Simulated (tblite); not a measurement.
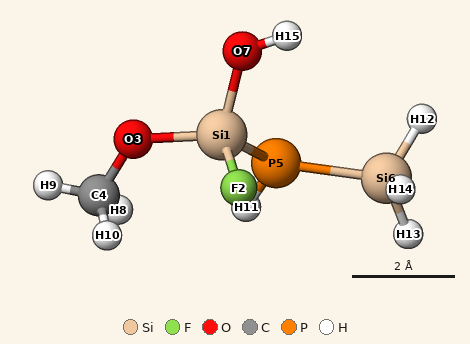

The structure as given in the input (ball-and-stick view, seen at a tilt; atoms are numbered from 1 in the order of the input).

## CH$_{8}$FO$_{2}$PSi$_{2}$: geometry relaxation (part 1 of 2)

System: CH$_{8}$FO$_{2}$PSi$_{2}$, SMILES CO[Si](O)(F)P[SiH3].
Method: GFN2-xTB geometry optimisation, gas phase (tblite 0.8.0).

The input:
```
{"job": {"kind": "relax", "xc": "GFN2-xTB", "basis": "xTB"}, "charge": 0, "multiplicity": 1}
Si     0.666656    -1.178826     1.328371
F     -0.204599    -0.204361     2.346656
O      2.392817    -0.750119     1.470874
C      2.956770     0.464503     1.149284
P      0.072637    -0.867141    -0.736900
Si    -2.116332    -1.004021    -1.073065
O      0.459650    -2.872129     1.771248
H      2.813410     0.655557     0.140443
H      3.956660     0.468738     1.366976
H      2.464256     1.217439     1.684006
H      0.721115     0.085980    -1.459420
H     -2.422721    -2.299478    -1.621008
H     -2.503500    -0.019484    -2.003378
H     -2.815954    -0.824616     0.156451
H     -0.396940    -3.340676     1.825087
```

The first line tells a small driver script what to run in tblite; the rest is the geometry in Å.

Run on 1 CPU thread, shared host.

Launch command:
```bash
OMP_NUM_THREADS=1 python <driver script> task.json out
```

Log:
```
step      E/eV     max force
  0    -684.44880    4.016
  1    -685.07087    2.135
  2    -685.38549    1.344
  3    -685.47807    1.071
  4    -685.69375    1.618
  5    -685.80491    1.191
  6    -685.91026    0.779
  7    -685.94525    0.582
  8    -685.97447    0.587
  9    -685.99091    0.414
 10    -686.00473    0.428
 11    -686.01839    0.362
 12    -686.03428    0.534
 13    -686.04821    0.449
 14    -686.06122    0.438
 15    -686.07482    0.439
 16    -686.08644    0.297
 17    -686.09441    0.257
 18    -686.09975    0.186
 19    -686.10446    0.240
 20    -686.10905    0.229
 21    -686.11242    0.144
 22    -686.11427    0.104
 23    -686.11543    0.100
 24    -686.11655    0.120
 25    -686.11774    0.090
 26    -686.11880    0.092
 27    -686.11961    0.069
 28    -686.12047    0.102
 29    -686.12137    0.084
 30    -686.12232    0.082
 31    -686.12340    0.102
 32    -686.12478    0.147
 33    -686.12638    0.166
 34    -686.12795    0.117
 35    -686.12939    0.114
 36    -686.13098    0.100
 37    -686.13293    0.170
 38    -686.13488    0.163
 39    -686.13638    0.096
 40    -686.13760    0.094
 41    -686.13909    0.111
 42    -686.14130    0.167
 43    -686.14395    0.194
 44    -686.14216    0.574
 45    -686.14720    0.114
 46    -686.14839    0.085
 47    -686.15108    0.115
 48    -686.15215    0.087
 49    -686.15428    0.097
 50    -686.15542    0.119
 51    -686.15786    0.156
 52    -686.16087    0.196
 53    -686.16058    0.549
 54    -686.16554    0.177
 55    -686.16719    0.090
 56    -686.16858    0.134
 57    -686.17045    0.205
 58    -686.17302    0.235
 59    -686.17658    0.256
 60    -686.18050    0.262
 61    -686.18520    0.288
 62    -686.19172    0.166
 63    -686.13591    2.138
 64    -686.19841    0.157
 65    -686.20190    0.151
 66    -686.19475    1.146
 67    -686.20943    0.158
 68    -686.21248    0.153
 69    -686.20951    1.087
 70    -686.21964    0.202
 71    -686.22278    0.225
 72    -686.22808    0.795
 73    -686.23318    0.187
 74    -686.23478    0.171
 75    -686.23781    0.312
 76    -686.23960    0.162
 77    -686.24192    0.093
 78    -686.24330    0.074
 79    -686.24460    0.076
 80    -686.24572    0.172
 81    -686.24670    0.078
 82    -686.24773    0.086
 83    -686.24881    0.157
 84    -686.24944    0.140
 85    -686.25042    0.099
 86    -686.25110    0.045
 87    -686.25161    0.061
 88    -686.25197    0.192
 89    -686.25246    0.064
 90    -686.25308    0.056
 91    -686.25460    0.105
 92    -686.25524    0.100
 93    -686.25663    0.048
 94    -686.25768    0.070
 95    -686.25927    0.124
 96    -686.25914    0.337
 97    -686.26110    0.083
 98    -686.26150    0.067
 99    -686.26191    0.035
100    -686.26210    0.042
101    -686.26246    0.032
102    -686.26259    0.026
103    -686.26273    0.025
104    -686.26283    0.025
105    -686.26291    0.019
106    -686.26297    0.017
107    -686.26304    0.019
108    -686.26312    0.025
109    -686.26322    0.035
110    -686.26336    0.043
111    -686.26357    0.047
112    -686.26386    0.042
113    -686.26417    0.042
114    -686.26438    0.038
115    -686.26450    0.027
116    -686.26460    0.023
117    -686.26476    0.040
118    -686.26500    0.050
119    -686.26528    0.051
120    -686.26553    0.045
121    -686.26571    0.047
122    -686.26585    0.044
123    -686.26599    0.037
124    -686.26615    0.044
125    -686.26638    0.054
126    -686.26667    0.065
127    -686.26698    0.053
128    -686.26724    0.033
129    -686.26740    0.035
130    -686.26753    0.029
131    -686.26764    0.025
132    -686.26771    0.021
133    -686.26777    0.017
134    -686.26784    0.018
135    -686.26792    0.022
136    -686.26799    0.022
137    -686.26804    0.020
138    -686.26808    0.015
139    -686.26812    0.019
140    -686.26817    0.022
141    -686.26821    0.018
142    -686.26824    0.019
143    -686.26829    0.019
144    -686.26836    0.026
145    -686.26845    0.030
146    -686.26853    0.026
147    -686.26859    0.018
148    -686.26863    0.012
149    -686.26866    0.008
```

Trajectory as extended XYZ (Å, eV, eV/Å), 26 frames, from step=0 to step=149:
```
15
Properties=species:S:1:pos:R:3:forces:R:3 step=0 energy=-684.44880
Si    0.6667   -1.1788    1.3284    2.1440  -1.0290   1.2370
F    -0.2046   -0.2044    2.3467    0.6110  -0.8070  -0.4050
O     2.3928   -0.7501    1.4709   -3.1930  -2.3840   0.5010
C     2.9568    0.4645    1.1493   -1.8510  -0.5170   0.2310
P     0.0726   -0.8671   -0.7369   -0.2760  -1.2270  -0.8070
Si   -2.1163   -1.0040   -1.0731    0.8140  -0.0980   0.3080
O     0.4597   -2.8721    1.7712   -0.0650   2.5990  -0.5580
H     2.8134    0.6556    0.1404   -0.1590   0.4670  -2.2990
H     3.9567    0.4687    1.3670    2.5280  -0.2830   0.6760
H     2.4643    1.2174    1.6840   -0.6520   1.4970   1.0080
H     0.7211    0.0860   -1.4594   -0.1080   0.4100   0.4630
H    -2.4227   -2.2995   -1.6210    0.0100  -0.5180  -0.1410
H    -2.5035   -0.0195   -2.0034   -0.2690   0.8760  -0.7890
H    -2.8160   -0.8246    0.1565   -0.3890   0.0760   0.7230
H    -0.3969   -3.3407    1.8251    0.8550   0.9370  -0.1470
15
Properties=species:S:1:pos:R:3:forces:R:3 step=6 energy=-685.91026
Si    0.7152   -1.1548    1.2470    0.2090  -0.0450   0.2380
F    -0.1278   -0.3024    2.3317   -0.3200   0.4210   0.0050
O     2.2657   -0.7848    1.5091   -0.4690  -0.2650  -0.1310
C     2.8630    0.4237    1.1582    0.1160  -0.0030   0.0590
P     0.1605   -1.1306   -0.8777   -0.2710   0.2590  -0.6820
Si   -2.0974   -0.9725   -1.0635    0.2510  -0.2080   0.0310
O     0.5438   -2.6584    1.7680    0.2960  -0.4400   0.0980
H     2.7801    0.6237    0.0914   -0.1320   0.0220  -0.1490
H     3.9081    0.3420    1.4082    0.4600  -0.0200   0.1010
H     2.4336    1.2461    1.7234   -0.1450   0.1740   0.0270
H     0.6206    0.1279   -1.2915   -0.3260  -0.2260   0.3360
H    -2.4008   -2.3156   -1.6073   -0.0340   0.2280   0.0960
H    -2.5059    0.0478   -2.0482    0.1610  -0.1100   0.2370
H    -2.8407   -0.8175    0.2079    0.1950   0.0720  -0.2350
H    -0.2742   -3.1431    1.7891    0.0100   0.1420  -0.0320
15
Properties=species:S:1:pos:R:3:forces:R:3 step=12 energy=-686.03428
Si    0.6800   -1.1797    1.2394    0.4840   0.1620  -0.1570
F    -0.1765   -0.2519    2.2608   -0.2120   0.0320  -0.1270
O     2.2224   -0.7855    1.4828   -0.0680  -0.0670   0.0440
C     2.8694    0.4139    1.1651   -0.0010  -0.0200  -0.0530
P     0.1623   -1.1646   -0.9282    0.1570   0.1410   0.0360
Si   -2.0529   -0.9928   -1.0616   -0.0620  -0.1630  -0.0070
O     0.6142   -2.6921    1.7777   -0.0260   0.0600   0.0330
H     2.7651    0.6171    0.0964    0.1090   0.0340  -0.0500
H     3.9305    0.3178    1.4229   -0.2430  -0.0380  -0.0440
H     2.4279    1.2471    1.7163    0.0470  -0.0030   0.0600
H     0.5214    0.1471   -1.1957   -0.1310  -0.0200   0.1090
H    -2.4224   -2.3038   -1.5958   -0.0710  -0.0560  -0.0100
H    -2.4585    0.0423   -2.0015    0.0810   0.1270  -0.0790
H    -2.7930   -0.7908    0.1808    0.0320   0.0560   0.1440
H    -0.2459   -3.0929    1.7862   -0.0940  -0.2460   0.1010
15
Properties=species:S:1:pos:R:3:forces:R:3 step=18 energy=-686.09975
Si    0.6984   -1.1900    1.2124   -0.0730  -0.0450  -0.1650
F    -0.2710   -0.2274    2.1014    0.0570  -0.1010  -0.0630
O     2.2265   -0.7890    1.4894   -0.1500   0.0750  -0.0150
C     2.8640    0.4123    1.1552    0.0730  -0.0470   0.0580
P     0.1934   -1.1557   -0.9545   -0.0200   0.0170   0.0100
Si   -2.0364   -1.0340   -1.0583   -0.0160   0.0500   0.0230
O     0.6235   -2.6875    1.7934   -0.0300   0.0430   0.0800
H     2.7884    0.6244    0.0825   -0.0510  -0.0490   0.1060
H     3.9105    0.2881    1.4247    0.1060   0.0690  -0.0190
H     2.4388    1.2435    1.7239    0.0010  -0.0150  -0.0720
H     0.3972    0.1986   -1.0871    0.0280   0.1240  -0.0370
H    -2.4745   -2.3279   -1.5932    0.0050   0.0520   0.0490
H    -2.3712    0.0592   -1.9755    0.0360  -0.0650  -0.0370
H    -2.7258   -0.7525    0.2040    0.0280  -0.0600   0.0370
H    -0.2178   -3.1308    1.8273    0.0040  -0.0500   0.0460
15
Properties=species:S:1:pos:R:3:forces:R:3 step=24 energy=-686.11655
Si    0.6939   -1.2049    1.1764   -0.1040  -0.0250   0.0540
F    -0.2924   -0.2449    2.0469   -0.0220  -0.0200  -0.0380
O     2.2044   -0.7787    1.4958    0.0720  -0.0300   0.0490
C     2.8699    0.4051    1.1627   -0.0410   0.0310  -0.0190
P     0.1979   -1.1302   -0.9862    0.0020  -0.0080  -0.0250
Si   -2.0343   -1.0317   -1.0481    0.0170   0.0610  -0.0010
O     0.6146   -2.6771    1.8193    0.0080  -0.0290  -0.0220
H     2.7861    0.6121    0.0941   -0.0030  -0.0100  -0.0730
H     3.9214    0.2907    1.4226    0.0010  -0.0560   0.0300
H     2.4471    1.2455    1.7157    0.0040   0.0380   0.0300
H     0.3753    0.2351   -1.0710    0.0260   0.0650  -0.0250
H    -2.4863   -2.3214   -1.5761    0.0130   0.0050   0.0380
H    -2.3430    0.0495   -1.9878   -0.0320  -0.0440   0.0060
H    -2.7030   -0.7611    0.2281    0.0250  -0.0190  -0.0100
H    -0.2077   -3.1566    1.8531    0.0330   0.0420   0.0060
15
Properties=species:S:1:pos:R:3:forces:R:3 step=30 energy=-686.12232
Si    0.6885   -1.2119    1.1714    0.0080   0.0270  -0.0020
F    -0.3205   -0.2588    2.0196   -0.0370  -0.0080   0.0250
O     2.1944   -0.7760    1.5096   -0.0320   0.0210   0.0150
C     2.8636    0.4029    1.1609    0.0110  -0.0260   0.0150
P     0.2081   -1.1050   -0.9964    0.0310   0.0610  -0.0450
Si   -2.0235   -1.0178   -1.0432    0.0190  -0.0230   0.0010
O     0.6225   -2.6844    1.8158   -0.0050   0.0120  -0.0580
H     2.7814    0.5974    0.0870    0.0020  -0.0090   0.0430
H     3.9123    0.2719    1.4278    0.0070   0.0050  -0.0270
H     2.4544    1.2530    1.7134   -0.0060  -0.0220  -0.0400
H     0.3866    0.2674   -1.0816    0.0030  -0.0720   0.0350
H    -2.4790   -2.3136   -1.5458    0.0210  -0.0600  -0.0020
H    -2.3589    0.0341   -2.0009   -0.0320   0.0290   0.0000
H    -2.6839   -0.7716    0.2388    0.0050   0.0520   0.0290
H    -0.2023   -3.1563    1.8693    0.0050   0.0130   0.0110
15
Properties=species:S:1:pos:R:3:forces:R:3 step=36 energy=-686.13098
Si    0.6687   -1.2016    1.1514    0.0960  -0.0030  -0.0270
F    -0.3906   -0.2922    1.9862    0.0030  -0.0200   0.0450
O     2.1592   -0.7598    1.5490   -0.0510   0.0390  -0.0410
C     2.8593    0.3876    1.1652   -0.0050   0.0180  -0.0180
P     0.2369   -1.0639   -1.0254   -0.0530  -0.0670   0.0220
Si   -2.0021   -1.0118   -1.0403   -0.0150  -0.0410   0.0150
O     0.6359   -2.6889    1.7577   -0.0290  -0.0420  -0.0280
H     2.7734    0.5643    0.0891    0.0130  -0.0530  -0.0110
H     3.9087    0.2368    1.4240   -0.0630   0.0410   0.0080
H     2.4607    1.2583    1.6905    0.0790   0.0300   0.0320
H     0.4033    0.3042   -1.0665   -0.0070   0.0950  -0.0110
H    -2.4429   -2.3358   -1.4928    0.0460   0.0180   0.0080
H    -2.4031    0.0172   -2.0023    0.0240  -0.0200   0.0160
H    -2.6341   -0.7454    0.2563    0.0230   0.0310  -0.0310
H    -0.1892   -3.1377    1.9035   -0.0620  -0.0250   0.0220
15
Properties=species:S:1:pos:R:3:forces:R:3 step=42 energy=-686.14130
Si    0.6567   -1.2016    1.1320   -0.1620  -0.0400  -0.0080
F    -0.4466   -0.3603    1.9900    0.0710  -0.0590   0.0000
O     2.1128   -0.7180    1.5864    0.0440  -0.0550   0.0840
C     2.8539    0.3862    1.1624   -0.0240  -0.0050   0.0110
P     0.2528   -1.0138   -1.0476    0.0670   0.0630   0.0380
Si   -1.9835   -1.0104   -1.0304   -0.0160   0.0450  -0.0080
O     0.6121   -2.7203    1.6625   -0.0720  -0.0470  -0.0170
H     2.7677    0.5100    0.0818    0.0240   0.0840  -0.0570
H     3.8952    0.2142    1.4261    0.0750  -0.0470   0.0070
H     2.5012    1.2861    1.6687   -0.0210   0.0720  -0.0450
H     0.4285    0.3614   -1.0728   -0.0780  -0.0510   0.0120
H    -2.3721   -2.3650   -1.4320   -0.0050   0.0080   0.0120
H    -2.4498   -0.0178   -2.0031    0.0600  -0.0450  -0.0050
H    -2.5812   -0.6985    0.2699   -0.0260  -0.0100  -0.0090
H    -0.2038   -3.1209    1.9518    0.0640   0.0850  -0.0150
15
Properties=species:S:1:pos:R:3:forces:R:3 step=48 energy=-686.15215
Si    0.6456   -1.2136    1.1135    0.0570   0.0210   0.0620
F    -0.4737   -0.4328    1.9996   -0.0380   0.0040   0.0480
O     2.0720   -0.6823    1.6237    0.0220   0.0350  -0.0640
C     2.8503    0.3848    1.1596    0.0240  -0.0080  -0.0070
P     0.2779   -0.9728   -1.0595   -0.0390  -0.0070  -0.0270
Si   -1.9600   -1.0119   -1.0182    0.0320  -0.0100  -0.0110
O     0.5766   -2.7572    1.5699   -0.0450   0.0140  -0.0350
H     2.7717    0.4927    0.0726    0.0050  -0.0500   0.0500
H     3.8868    0.1762    1.4303   -0.0290   0.0250  -0.0280
H     2.5331    1.3216    1.6282   -0.0100  -0.0710   0.0060
H     0.3893    0.4032   -1.0506    0.0000   0.0650   0.0270
H    -2.3206   -2.3835   -1.3814   -0.0350  -0.0040   0.0220
H    -2.4437   -0.0537   -2.0111    0.0340   0.0000  -0.0650
H    -2.5489   -0.6565    0.2744   -0.0370  -0.0310  -0.0020
H    -0.2126   -3.0829    1.9948    0.0600   0.0170   0.0230
15
Properties=species:S:1:pos:R:3:forces:R:3 step=54 energy=-686.16554
Si    0.6365   -1.1956    1.1257    0.0410   0.0430  -0.1090
F    -0.4905   -0.4842    2.0615    0.0630   0.0560   0.0180
O     2.0745   -0.6765    1.6248   -0.0470  -0.1100   0.0500
C     2.8626    0.3788    1.1514   -0.0370  -0.0370   0.0020
P     0.2810   -0.9213   -1.0452   -0.0200   0.0750   0.0470
Si   -1.9537   -1.0163   -1.0241   -0.0300  -0.0380   0.0110
O     0.5169   -2.7634    1.4683    0.1210   0.0020  -0.0830
H     2.7865    0.4601    0.0646   -0.0360   0.0480  -0.0270
H     3.9021    0.1778    1.4151   -0.0550  -0.0270   0.0590
H     2.5367    1.3125    1.6158    0.0490   0.0280  -0.0520
H     0.3520    0.4619   -1.0121   -0.0080  -0.0160   0.0130
H    -2.3271   -2.3995   -1.3373    0.0360   0.0370  -0.0190
H    -2.3828   -0.0891   -2.0750   -0.0300  -0.0340   0.0280
H    -2.5775   -0.6620    0.2578    0.0050   0.0390  -0.0950
H    -0.1731   -3.0516    2.0544   -0.0530  -0.0660   0.1560
15
Properties=species:S:1:pos:R:3:forces:R:3 step=60 energy=-686.18050
Si    0.6276   -1.1855    1.1097   -0.0420  -0.0880   0.0940
F    -0.4734   -0.4795    2.0817    0.0290   0.0390  -0.0230
O     2.0680   -0.6986    1.6272    0.0310   0.0700   0.0090
C     2.8548    0.3535    1.1460    0.0110   0.0440   0.0350
P     0.2780   -0.8609   -1.0436    0.0370  -0.0540  -0.0320
Si   -1.9481   -1.0284   -1.0364   -0.0330   0.0420  -0.0360
O     0.4943   -2.7596    1.4177   -0.1930  -0.1150   0.1350
H     2.7688    0.4356    0.0577    0.0870  -0.0280   0.0530
H     3.8853    0.1528    1.4357    0.0510  -0.0490  -0.0990
H     2.5488    1.3007    1.5957   -0.0920   0.0080   0.0180
H     0.3102    0.5168   -0.9547   -0.0300   0.0780  -0.0100
H    -2.3240   -2.4122   -1.3181    0.0690  -0.0470  -0.0390
H    -2.3589   -0.1253   -2.1099   -0.0810   0.0070  -0.0520
H    -2.5978   -0.6382    0.2135   -0.0330   0.0600   0.0430
H    -0.0896   -3.0399    2.1235    0.1890   0.0320  -0.0970
```

Time and hardware: the GFN2-xTB geometry optimisation behind this (15 atoms in its input) took 5.2 s of wall time on one thread of Arm Neoverse V1. The machine was shared, so the time is rough.
